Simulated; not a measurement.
# BeMoS3 (built on the sites of a database entry of BaMoO3): following an unstable mode, part 2 of 3

Which phase does BeMoS3 (built on the sites of a database entry of BaMoO3) fall into along its unstable mode, and how much energy does it gain?

DFT PBEsol, scalar-relativistic, plane waves, PAW.

So far, highest frequency on the path or at a solved wavevector (cm⁻¹): step 2 (phonons on a q mesh) 522. Also lowest frequency on the path (cm⁻¹): step 2 -291.

The structure was built from a prototype and need not be the compound's stable phase.

### Step 6. Relaxing from the distorted cell

Starting from the lowest point found, all atoms and the cell are let go, so that strain and other modes of the same symmetry can join in.

The input, input.yaml:

```yaml
crystal:
  lattice:
    - [4.6206887221, 0.0, 0.0]
    - [0.0, 4.6206887221, 0.0]
    - [0.0, 0.0, 4.6206887221]
  atoms:
    - { symbol: Be, position: [0.5, 0.6298507725, 0.5] }
    - { symbol: Mo, position: [0.0, 0.0049800421, 0.0] }
    - { symbol: S, position: [0.0, 0.4939355086, 0.0] }
    - { symbol: S, position: [0.0, -0.0226707172, 0.5] }
    - { symbol: S, position: [0.5, -0.0226707172, 0.0] }
kpoints:
  mp_grid: { grid: [6, 6, 6] }
hamiltonian:
  xc: pbesol
scf:
  occupations: { method: methfessel_paxton, width: 0.15 }
output:
  forces: true
  stress: true
  eigenvalues: true
relax:
  adjacent_minimum: "off"
  f_tol: 0.002
  max_steps: 120
  cell: { stress_tol: 0.03 }
```

On the command line:

```console
> dft run input.yaml --threads 8 --pin off --max-ram 14336MiB --backend cpu --events-out ev --progress --plain --runs-dir out
```

Numbers of over 12 decimals in the logs are rounded to 6 here.

What it wrote:

```text
[...]
Crystal: 5 atoms, lattice volume = 98.655 Å³
Basis set: ecut = 420 eV, 1935 PW (Γ), exchange–correlation on 64×64×64 points (8 copies of the dense FFT grid, shifted against one another)
Bands: 22, of which v1, the nominal top of the filled ones, is band 17 counted from 1 (16 counted from 0)
Symmetry: 8 space group operations
[...]
k-points: 40 of 216 (time reversal used)
[...]
SCF iter   1: F=—  HF=-7640.873974 eV  |F-HF|=—  |Δ(HF+E_count)|=         —  Δρ=5.00e-3  dr2=3.92e-2  ethr=1.77e-3  ⟨swp⟩=5.7  Hψ=4196  notcnv=0
[...]
SCF iter   7: F=-7640.866795 eV  HF=-7640.866795 eV  |F-HF|=1.11e-9  |Δ(HF+E_count)|=   2.56e-8  S|Δr|=    0.00e0  Δρ=3.35e-6  dr2=2.25e-8  ethr=2.94e-10  ⟨swp⟩=5.4  Hψ=3249  notcnv=0
SCF 1 converged in 7 iterations: F = -7640.866795 eV  dr2 = 2.25e-8
[...]
relax step   1: F+E_penalty+E_count = -7640.86679482 eV  Δ(F+E_penalty+E_count) = +0.000e0 eV  max|allowed force component| = 1.456e0 eV/Å  Δτ_max = 0.0000 Å  P = +0.137 GPa  Ω = 98.655 Å³  (7 SCF iters, dr2 threshold 1.00e-7 eV, accepted)
Crystal: 5 atoms, lattice volume = 98.911 Å³
[...]
SCF iter   6: F=-7641.374167 eV  HF=-7641.374167 eV  |F-HF|=2.47e-7  |Δ(HF+E_count)|=   3.25e-6  S|Δr|=    0.00e0  Δρ=1.55e-5  dr2=3.38e-7  ethr=1.47e-9  ⟨swp⟩=3.8  Hψ=3668  notcnv=0
SCF 2 converged in 6 iterations: F = -7641.374167 eV  dr2 = 3.38e-7
relax step   2: F+E_penalty+E_count = -7641.37416684 eV  Δ(F+E_penalty+E_count) = -5.074e-1 eV  max|allowed force component| = 1.716e0 eV/Å  Δτ_max = 0.1959 Å  P = +0.080 GPa  Ω = 98.911 Å³  energy of the carried Pulay correction = -1.484e-5 eV  (6 SCF iters, dr2 threshold 5.00e-7 eV, accepted)
Crystal: 5 atoms, lattice volume = 99.184 Å³
[...]
SCF iter   7: F=-7641.921158 eV  HF=-7641.921158 eV  |F-HF|=2.13e-8  |Δ(HF+E_count)|=   1.48e-7  S|Δr|=    0.00e0  Δρ=1.28e-5  dr2=2.77e-7  ethr=1.47e-9  ⟨swp⟩=3.6  Hψ=3831  notcnv=0
SCF 3 converged in 7 iterations: F = -7641.921158 eV  dr2 = 2.77e-7
relax step   3: F+E_penalty+E_count = -7641.92115837 eV  Δ(F+E_penalty+E_count) = -5.470e-1 eV  max|allowed force component| = 1.584e0 eV/Å  Δτ_max = 0.1967 Å  P = +0.125 GPa  Ω = 99.184 Å³  energy of the carried Pulay correction = -3.057e-5 eV  (7 SCF iters, dr2 threshold 5.00e-7 eV, accepted)
[... from here on, the SCF cycles and remarks between the steps are left out ...]
relax step   4: F+E_penalty+E_count = -7642.44127189 eV  Δ(F+E_penalty+E_count) = -5.201e-1 eV  max|allowed force component| = 1.090e0 eV/Å  Δτ_max = 0.1935 Å  P = +1.246 GPa  Ω = 99.424 Å³  energy of the carried Pulay correction = -4.440e-5 eV  (8 SCF iters, dr2 threshold 5.00e-7 eV, accepted)
relax step   5: F+E_penalty+E_count = -7642.89368448 eV  Δ(F+E_penalty+E_count) = -4.524e-1 eV  max|allowed force component| = 4.154e-1 eV/Å  Δτ_max = 0.1950 Å  P = -1.569 GPa  Ω = 100.405 Å³  energy of the carried Pulay correction = -1.006e-4 eV  (9 SCF iters, dr2 threshold 5.00e-7 eV, accepted)
relax step   6: F+E_penalty+E_count = -7642.83761406 eV  Δ(F+E_penalty+E_count) = +5.607e-2 eV  max|allowed force component| = 3.557e0 eV/Å  Δτ_max = 0.1716 Å  P = +2.620 GPa  Ω = 95.217 Å³  energy of the carried Pulay correction = +2.030e-4 eV  (8 SCF iters, dr2 threshold 5.00e-7 eV, rejected (line search))
relax step   7: F+E_penalty+E_count = -7643.02743482 eV  Δ(F+E_penalty+E_count) = -1.338e-1 eV  max|allowed force component| = 9.060e-1 eV/Å  Δτ_max = 0.0715 Å  P = +0.518 GPa  Ω = 98.609 Å³  energy of the carried Pulay correction = +2.674e-6 eV  (12 SCF iters, accepted)
relax step   8: F+E_penalty+E_count = -7643.11449039 eV  Δ(F+E_penalty+E_count) = -8.706e-2 eV  max|allowed force component| = 2.748e-1 eV/Å  Δτ_max = 0.0442 Å  P = +0.842 GPa  Ω = 99.393 Å³  energy of the carried Pulay correction = -4.265e-5 eV  (7 SCF iters, dr2 threshold 5.00e-7 eV, accepted)
relax step   9: F+E_penalty+E_count = -7643.17391166 eV  Δ(F+E_penalty+E_count) = -5.942e-2 eV  max|allowed force component| = 1.419e-1 eV/Å  Δτ_max = 0.0607 Å  P = +3.002 GPa  Ω = 98.620 Å³  energy of the carried Pulay correction = +2.050e-6 eV  (7 SCF iters, dr2 threshold 5.00e-7 eV, accepted)
relax step  10: F+E_penalty+E_count = -7643.24189958 eV  Δ(F+E_penalty+E_count) = -6.799e-2 eV  max|allowed force component| = 1.845e-1 eV/Å  Δτ_max = 0.0365 Å  P = +0.039 GPa  Ω = 102.829 Å³  energy of the carried Pulay correction = -2.371e-4 eV  (6 SCF iters, dr2 threshold 5.00e-7 eV, accepted)
relax step  11: F+E_penalty+E_count = -7643.27032065 eV  Δ(F+E_penalty+E_count) = -2.842e-2 eV  max|allowed force component| = 2.609e-1 eV/Å  Δτ_max = 0.0785 Å  P = +0.391 GPa  Ω = 105.843 Å³  energy of the carried Pulay correction = -4.022e-4 eV  (6 SCF iters, dr2 threshold 5.00e-7 eV, accepted)
relax step  12: F+E_penalty+E_count = -7643.27381036 eV  Δ(F+E_penalty+E_count) = -3.490e-3 eV  max|allowed force component| = 1.518e-1 eV/Å  Δτ_max = 0.0243 Å  P = -0.099 GPa  Ω = 106.870 Å³  energy of the carried Pulay correction = -4.574e-4 eV  (5 SCF iters, dr2 threshold 5.00e-7 eV, accepted)
relax step  13: F+E_penalty+E_count = -7643.27413012 eV  Δ(F+E_penalty+E_count) = -3.198e-4 eV  max|allowed force component| = 3.284e-2 eV/Å  Δτ_max = 0.0096 Å  P = +0.042 GPa  Ω = 106.769 Å³  energy of the carried Pulay correction = -4.520e-4 eV  (5 SCF iters, dr2 threshold 5.00e-7 eV, accepted)
relax step  14: F+E_penalty+E_count = -7643.27418823 eV  Δ(F+E_penalty+E_count) = -5.811e-5 eV  max|allowed force component| = 1.723e-3 eV/Å  Δτ_max = 0.0051 Å  P = +0.004 GPa  Ω = 106.794 Å³  energy of the carried Pulay correction = -4.534e-4 eV  (5 SCF iters, dr2 threshold 6.74e-8 eV, accepted)
relax step  15: F+E_penalty+E_count = -7643.29211560 eV  Δ(F+E_penalty+E_count) = -1.793e-2 eV  max|allowed force component| = 3.113e-3 eV/Å  Δτ_max = 0.0000 Å  P = +0.235 GPa  Ω = 106.794 Å³  stress off target by 6.23e-1 GPa  SCF on the basis re-selected at this cell (its energy is not comparable with the rows above)  (8 SCF iters)
relax step  16: F+E_penalty+E_count = -7643.29659795 eV  Δ(F+E_penalty+E_count) = -4.482e-3 eV  max|allowed force component| = 2.467e-2 eV/Å  Δτ_max = 0.0244 Å  P = +0.147 GPa  Ω = 108.184 Å³  energy of the carried Pulay correction = -1.189e-4 eV  (5 SCF iters, dr2 threshold 5.00e-7 eV, accepted)
relax step  17: F+E_penalty+E_count = -7643.29652247 eV  Δ(F+E_penalty+E_count) = +7.548e-5 eV  max|allowed force component| = 1.399e-1 eV/Å  Δτ_max = 0.0233 Å  P = +0.343 GPa  Ω = 109.229 Å³  energy of the carried Pulay correction = -1.902e-4 eV  (6 SCF iters, dr2 threshold 7.83e-8 eV, rejected (line search))
relax step  18: F+E_penalty+E_count = -7643.29741357 eV  Δ(F+E_penalty+E_count) = -8.156e-4 eV  max|allowed force component| = 2.355e-3 eV/Å  Δτ_max = 0.0118 Å  P = +0.057 GPa  Ω = 108.872 Å³  energy of the carried Pulay correction = -1.632e-4 eV  (8 SCF iters, accepted)
relax step  19: F+E_penalty+E_count = -7643.29761955 eV  Δ(F+E_penalty+E_count) = -2.060e-4 eV  max|allowed force component| = 9.682e-3 eV/Å  Δτ_max = 0.0102 Å  P = +0.019 GPa  Ω = 109.454 Å³  energy of the carried Pulay correction = -2.067e-4 eV  (5 SCF iters, dr2 threshold 2.96e-8 eV, accepted)
relax step  20: F+E_penalty+E_count = -7643.29762026 eV  Δ(F+E_penalty+E_count) = -7.146e-7 eV  max|allowed force component| = 2.068e-3 eV/Å  Δτ_max = 0.0009 Å  P = -0.000 GPa  Ω = 109.523 Å³  energy of the carried Pulay correction = -2.118e-4 eV  (4 SCF iters, dr2 threshold 5.86e-9 eV, accepted)
relax step  21: F+E_penalty+E_count = -7643.29761905 eV  Δ(F+E_penalty+E_count) = +1.210e-6 eV  max|allowed force component| = 1.249e-4 eV/Å  Δτ_max = 0.0004 Å  P = +0.000 GPa  Ω = 109.543 Å³  energy of the carried Pulay correction = -2.133e-4 eV  (5 SCF iters, dr2 threshold 2.67e-10 eV, accepted)
[...]
SCF iter   5: F=-7643.297865 eV  HF=-7643.297865 eV  |F-HF|=2.09e-11  |Δ(HF+E_count)|=  4.48e-10  S|Δr|=    0.00e0  Δρ=9.28e-8  dr2=1.10e-11  ethr=1.00e-12  ⟨swp⟩=5.5  Hψ=4880  notcnv=0
SCF 22 converged in 5 iterations: F = -7643.297865 eV  dr2 = 1.10e-11
relax step  22: F+E_penalty+E_count = -7643.29786452 eV  Δ(F+E_penalty+E_count) = -2.455e-4 eV  max|allowed force component| = 1.850e-4 eV/Å  Δτ_max = 0.0000 Å  P = +0.002 GPa  Ω = 109.543 Å³  stress off target by 3.65e-3 GPa  SCF on the basis re-selected at this cell (its energy is not comparable with the rows above)  (5 SCF iters)
[...]
SCF converged after 5 iterations
[...]
Free energy (F): -7643.297865 eV
[...]
Internal energy: -7643.305671 eV  (E = F + TS)
E sigma→0 (E₀):  -7643.299816 eV
Entropy (-TS):   0.007807 eV (1.561 meV/atom)
Fermi energy:    6.346819 eV
[...]
--- Forces (eV/Å), atoms counted from 1 ---
  atom   1  Be     0.00000000     0.00012325     0.00000000
  atom   2  Mo    -0.00000000     0.00018618    -0.00000000
  atom   3  S      0.00000000    -0.00010339    -0.00000000
  atom   4  S     -0.00000000    -0.00010005     0.00000000
  atom   5  S      0.00000000    -0.00010005    -0.00000000
  max |Σ_I F_I| component: 5.93e-6 eV/Å
--- Stress (GPa, compression-positive) ---
        0.000500      -0.000000       0.000000
       -0.000000       0.003648       0.000000
        0.000000       0.000000       0.000500
  P = ⅓ Tr σ = 0.0015 GPa (0.015 kbar)
--- Band table (eV; the first three rows and the last of 40) ---
  k-point 0: bands = [... 13 lower, 2.9088, 4.0680, 4.0680, 5.2100, 6.4642, 8.0677, 8.7873, 8.7873, ... 1 higher]
  k-point 1: bands = [... 13 lower, 2.9042, 3.7567, 3.8465, 5.7262, 6.7757, 7.4300, 8.3939, 8.7805, ... 1 higher]
  k-point 2: bands = [... 13 lower, 2.6173, 3.3666, 3.6089, 6.2644, 6.3809, 6.9488, 8.7766, 9.0019, ... 1 higher]
  k-point 39: bands = [... 13 lower, 3.8605, 3.8605, 5.3809, 5.4366, 6.5496, 6.5496, 7.4517, 8.5113, ... 1 higher]
--- Relaxed structure (20 steps of the walk, 18 accepted, 2 SCFs on fresh bases) ---
  F+E_penalty+E_count = -7643.29786452 eV   max|allowed force component| = 1.850e-4 eV/Å   (the final SCF, on the basis selected at the relaxed cell)
  cell:  # Å, volume = 109.5433 Å³
    - [4.352812, 0, 0]
    - [0, 5.781573, 0.0]
    - [0, 0.0, 4.352812]
  atoms:
    - { symbol: Be, position: [0.5, 0.840718, 0.5] }
    - { symbol: Mo, position: [0, 0.060314, 0] }
    - { symbol: S, position: [0, 0.421889, 0] }
    - { symbol: S, position: [0, -0.119748, 0.5] }
    - { symbol: S, position: [0.5, -0.119748, 0] }
```

Run time: 26 s. Hardware: 8 threads of Intel Xeon Platinum 8559C (Emerald Rapids), shared host; peak memory 0.56 GiB.

Step by step:

```
step  energy less that of the first step (eV)  largest force component (eV/Å)  pressure (GPa)  volume (Å³)
   1                                   0.0000                          1.4562            0.14        98.66
   2                                  -0.5074                          1.7161            0.08        98.91
   3                                  -1.0544                          1.5836            0.13        99.18
   4                                  -1.5745                          1.0902            1.25        99.42
   5                                  -2.0269                          0.4154           -1.57       100.40
   6                                  -1.9708                          3.5568            2.62        95.22
   7                                  -2.1606                          0.9060            0.52        98.61
   8                                  -2.2477                          0.2748            0.84        99.39
   9                                  -2.3071                          0.1419            3.00        98.62
  10                                  -2.3751                          0.1845            0.04       102.83
  11                                  -2.4035                          0.2609            0.39       105.84
  12                                  -2.4070                          0.1518           -0.10       106.87
  13                                  -2.4073                          0.0328            0.04       106.77
  14                                  -2.4074                          0.0017            0.00       106.79
 15*                                  -2.4253                          0.0031            0.23       106.79
  16                                  -2.4298                          0.0247            0.15       108.18
  17                                  -2.4297                          0.1399            0.34       109.23
  18                                  -2.4306                          0.0024            0.06       108.87
  19                                  -2.4308                          0.0097            0.02       109.45
  20                                  -2.4308                          0.0021            0.00       109.52
  21                                  -2.4308                          0.0001            0.00       109.54
 22*                                  -2.4311                          0.0002            0.00       109.54
```

Relaxation steps marked * repeat the geometry before them on a plane-wave basis chosen anew for their cell, so energy and pressure can jump there. Relaxation steps 6, 17 were tried and not accepted.

Forces are held to the 8 operations that the run works with; a distortion that breaks them can't arise in this run.

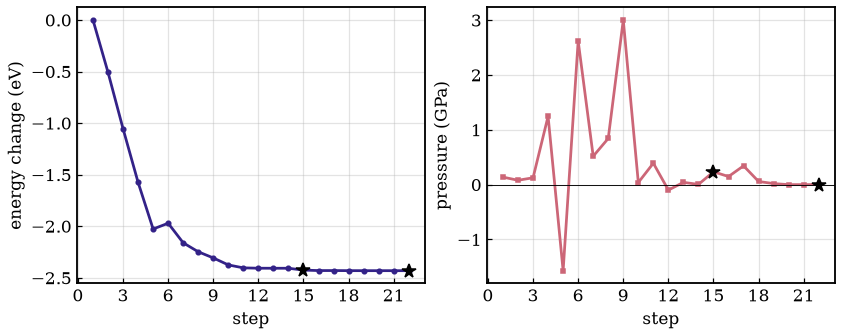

Energy and pressure along the relaxation. Stars mark steps on a basis chosen anew.

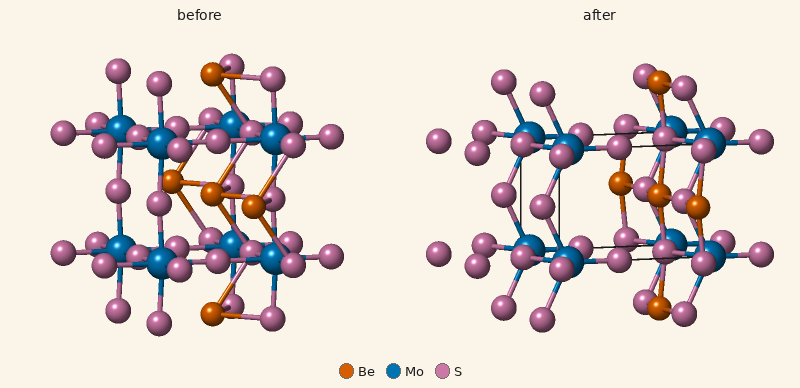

The structure before and after the relaxation, drawn at the same scale. Bonds to atoms that aren't drawn are left out.

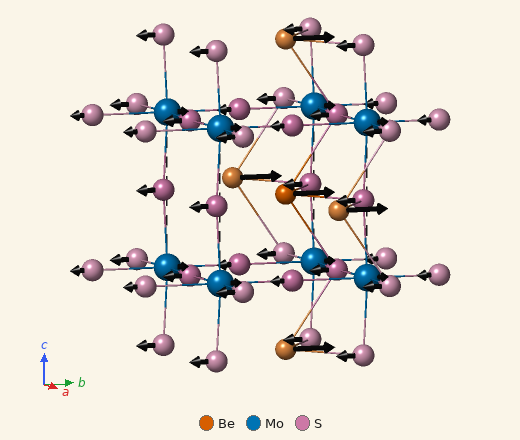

Displacements in the relaxation, scaled, measured against the changing cell; the longest in the cell stands for 1.22 Å. Some periodic images of atoms are drawn too.

```
     cell as run  before  after   change
           a (Å)   4.621  4.353   -5.8 %
           b (Å)   4.621  5.782  +25.1 %
           c (Å)   4.621  4.353   -5.8 %
volume (Å³/atom)   19.73  21.91  +11.0 %
```

The atoms that moved most (Å, as changes of fractional coordinates times the final cell):

```
atom     dx      dy     dz  length
 Be1  0.000   1.219  0.000   1.219
  S5  0.000  -0.561  0.000   0.561
  S4  0.000  -0.561  0.000   0.561
  S3  0.000  -0.417  0.000   0.417
 Mo2  0.000   0.320  0.000   0.320
```

The relaxed structure:

```xyz
5
Lattice="4.3528 0.0000 0.0000 0.0000 5.7816 0.0000 0.0000 0.0000 4.3528" Properties=species:S:1:pos:R:3 pbc="T T T"
Be    2.1764    4.8607    2.1764
Mo    0.0000    0.3487    0.0000
S     0.0000    2.4392    0.0000
S     0.0000   -0.6923    2.1764
S     2.1764   -0.6923    0.0000
```

Numbers from this step:

```
pressure        : 0.001550 GPa
volume per atom : 21.91 Å³
```

The distorted start has space group P4mm; the relaxation ends in P4mm.

### Step 7. The new phase in its own primitive cell

The relaxed structure is symmetrised, reduced to its primitive cell and relaxed tightly, as its phonons need.

input.yaml, the sections that differ from step 6:

```yaml
crystal:
  lattice:
    - [4.3528124037, 0.0, 0.0]
    - [0.0, 4.3528124037, 0.0]
    - [0.0, 0.0, 5.781572691]
  atoms:
    - { symbol: Be, position: [0.5, 0.5, 0.1592824238] }
    - { symbol: Mo, position: [0.0, 0.0, 0.9396860198] }
    - { symbol: S, position: [0.0, 0.0, 0.5781108524] }
    - { symbol: S, position: [0.0, 0.5, 0.1197479076] }
    - { symbol: S, position: [0.5, 0.0, 0.1197479076] }
kpoints:
  mp_grid: { grid: [8, 8, 6] }
relax:
  adjacent_minimum: "off"
  f_tol: 0.001
  max_steps: 60
  cell: { stress_tol: 0.01 }
# hamiltonian, scf, output: as in step 6
```

What it wrote:

```text
[...]
Crystal: 5 atoms, lattice volume = 109.543 Å³
Basis set: ecut = 420 eV, 2139 PW (Γ), exchange–correlation on 60×60×80 points (8 copies of the dense FFT grid, shifted against one another)
Bands: 22, of which v1, the nominal top of the filled ones, is band 17 counted from 1 (16 counted from 0)
Symmetry: 8 space group operations
[...]
k-points: 60 of 384 (time reversal used)
[...]
cell:  # Å, volume = 109.1471 Å³
    - [4.355712, 0, -3.93872686479348e-18]
    - [0, 4.355712, 0]
    - [-5.231568367026625e-18, 0, 5.752995]
  atoms:
    - { symbol: Be, position: [0.5, 0.5, 0.159543] }
    - { symbol: Mo, position: [1.0291830009326066e-19, 0, 0.940085] }
    - { symbol: S, position: [-3.97034721187007e-19, 0, 0.576572] }
    - { symbol: S, position: [1.1342002932200568e-19, 0.5, 0.120187] }
    - { symbol: S, position: [0.5, 0, 0.120187] }
[key lines of the parts left out:]
SCF converged after 6 iterations
Free energy (F): -7643.300878 eV
Fermi energy:    6.378005 eV
P = ⅓ Tr σ = 0.0009 GPa (0.009 kbar)
```

It took 8.2 s on 8 threads; peak memory 0.61 GiB.

Step by step:

```
step  energy less that of the first step (eV)  largest force component (eV/Å)  pressure (GPa)  volume (Å³)
   1                                   0.0000                          0.0408            0.00       109.54
   2                                  -0.0002                          0.0082           -0.01       109.34
   3                                  -0.0002                          0.0044            0.00       109.15
   4                                  -0.0002                          0.0008            0.00       109.15
  5*                                  -0.0002                          0.0008            0.00       109.15
```

Relaxation steps marked * repeat the geometry before them on a plane-wave basis chosen anew for their cell, so energy and pressure can jump there.

The run keeps the 8 symmetry operations that it works with, so distortions that break them were not tested.

```
conventional cell, symmetrised  before  after  change
                         a (Å)   4.353  4.356  +0.1 %
                         b (Å)   4.353  4.356  +0.1 %
                         c (Å)   5.782  5.753  -0.5 %
              volume (Å³/atom)   21.91  21.83  -0.4 %
```

Final coordinates:

```xyz
5
Lattice="4.3557 0.0000 0.0000 0.0000 4.3557 0.0000 0.0000 0.0000 5.7530" Properties=species:S:1:pos:R:3 pbc="T T T"
Be    2.1779    2.1779    0.9179
Mo    0.0000    0.0000    5.4083
S     0.0000    0.0000    3.3170
S     0.0000    2.1779    0.6914
S     2.1779    0.0000    0.6914
```

This step gave:

| Item | Value |
| --- | --- |
| pressure | 9.43e-4 GPa |
| volume per atom | 21.83 Å³ |

The largest force component left is 0.75 meV/Å and the pressure is 0.001 GPa, within the tolerances set. The cell now holds 21.83 Å³/atom.

(Continued in part 3 of 3.)

[Logs are printed without paths, hosts, clocks, repeated set-up lines and the standing remarks that a program may print on its own settings, such as how far it seeks lower states.]

[Hosts, paths, dates, database ids (printed as entryN), source tags and the programs' standing remarks are cut or masked in the printed files.]
